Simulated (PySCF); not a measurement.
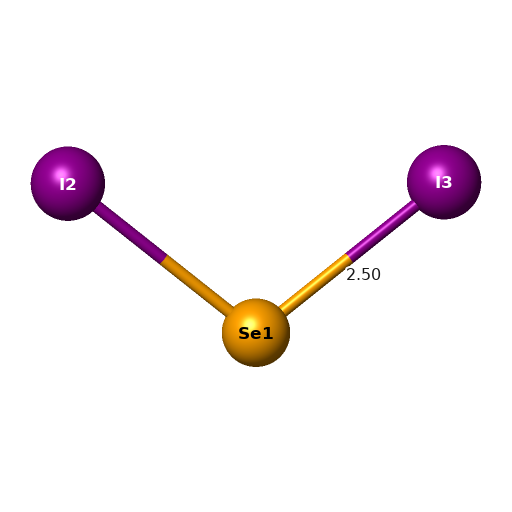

Bond lengths are marked in Å; every bond is drawn as one stick. The geometry was computed by an optimisation with PBE0/def2-TZVP with core potentials.

Which of the marked bonds are single, double, triple or aromatic?

Se1–I3 single.

Give the structure as SMILES.

I[Se]I

The run behind this (3 atoms in its input) took 34 s on 4 threads (processor not recorded).
